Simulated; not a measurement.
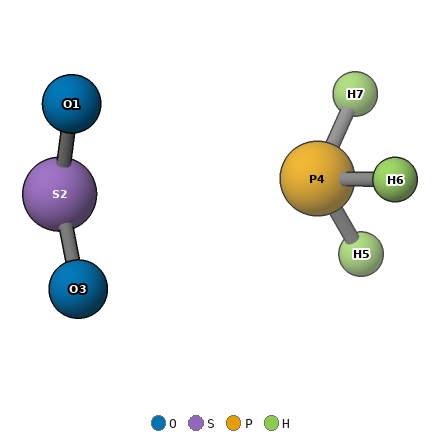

The system is the pair O₂S···H₃P; the picture shows the reference structure. The turn is about an axis along (0.65, 0.71, −0.26) in the frame of the relaxed pair, normal to the line between the partners. Coordinates scanned: (1) distance P4···S2; (2) turn of O1, S2, O3 about its own atom S2. Grid: 13 × 12 points. Points are written as (first, second). All energies are given in kcal/mol relative to the two partners far apart, frozen as in the relaxed pair, each in its own basis (no counterpoise correction). Energies and slopes of some neighbouring points disagree (a jump in structure or state, or too coarse a mesh). The calculation used an electronic-structure code, RHF/def2-SVPD.

Its coordinates:

```xyz
7

O     0.8632   -1.0546   -2.4921
S    -0.5002   -0.7380   -2.2468
O    -0.9502    0.5579   -2.6178
P     0.0136    0.1207    1.3502
H    -0.9671    0.6692    2.2037
H     0.9432    1.1728    1.4882
H     0.5975   -0.7279    2.3145
```

Range: distance P4···S2 from 3.136 to 5.736 Å; turn of O1, S2, O3 about its own atom S2 from −180 to 150°.

### Predict the map.

The lowest grid point is at (3.695 Å, 0°), −2.4 kcal/mol from the two partners far apart, frozen as in the relaxed pair, each in its own basis (no counterpoise correction). Some other grid points that lie below all their computed neighbours, which need not make them true minima: (3.900 Å, −180°) (0.38 kcal/mol higher). The highest grid point, (3.136 Å, 90°), lies 68.7 kcal/mol above the lowest.

| second ↓, first → | 3.136 | 3.216 | 3.348 | 3.510 | 3.695 | 3.900 | 4.121 | 4.359 | 4.610 | 4.874 | 5.151 | 5.438 | 5.736 |
| --- | --- | --- | --- | --- | --- | --- | --- | --- | --- | --- | --- | --- | --- |
| 150 | 11.0 | 8.5 | 5.4 | 2.8 | 1.0 | −0.1 | −0.7 | −0.9 | −1.0 | −0.9 | −0.8 | −0.6 | −0.5 |
| 120 | 42.6 | 35.1 | 25.3 | 16.6 | 10.0 | 5.5 | 2.8 | 1.2 | 0.4 | 0.0 | −0.2 | −0.2 | −0.2 |
| 90 | 66.3 | 55.3 | 40.4 | 27.0 | 16.7 | 9.6 | 5.2 | 2.6 | 1.2 | 0.5 | 0.2 | 0.0 | 0.0 |
| 60 | 28.4 | 23.2 | 16.5 | 10.6 | 6.2 | 3.2 | 1.5 | 0.5 | 0.0 | −0.3 | −0.3 | −0.3 | −0.3 |
| 30 | 5.4 | 3.9 | 2.0 | 0.4 | −0.6 | −1.1 | −1.3 | −1.3 | −1.2 | −1.1 | −0.9 | −0.7 | −0.6 |
| 0 | −0.4 | −1.0 | −1.7 | −2.2 | −2.4 | −2.3 | −2.1 | −1.9 | −1.6 | −1.3 | −1.1 | −0.9 | −0.7 |
| −30 | 5.4 | 3.8 | 1.9 | 0.4 | −0.6 | −1.1 | −1.3 | −1.3 | −1.2 | −1.1 | −0.9 | −0.7 | −0.6 |
| −60 | 28.1 | 22.9 | 16.3 | 10.4 | 6.1 | 3.2 | 1.4 | 0.4 | −0.1 | −0.3 | −0.3 | −0.3 | −0.3 |
| −90 | 65.1 | 54.3 | 39.7 | 26.5 | 16.4 | 9.4 | 5.1 | 2.5 | 1.2 | 0.5 | 0.2 | 0.0 | 0.0 |
| −120 | 42.0 | 34.7 | 25.0 | 16.4 | 9.9 | 5.4 | 2.7 | 1.2 | 0.4 | 0.0 | −0.2 | −0.2 | −0.2 |
| −150 | 10.9 | 8.4 | 5.3 | 2.8 | 1.0 | −0.1 | −0.7 | −0.9 | −1.0 | −0.9 | −0.8 | −0.6 | −0.5 |
| −180 | 1.1 | 0.3 | −0.8 | −1.5 | −1.9 | −2.0 | −1.9 | −1.7 | −1.5 | −1.2 | −1.0 | −0.8 | −0.6 |

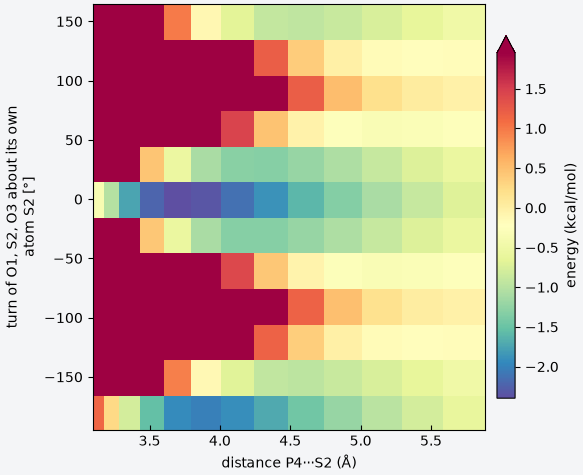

Drawn: one coloured cell a grid point, one colour for all values above the top of the scale.

The whole map (156 points run) took 7.7 min on 1 thread of Intel(R) Xeon(R) Platinum 8488C (Sapphire Rapids), on a shared host.
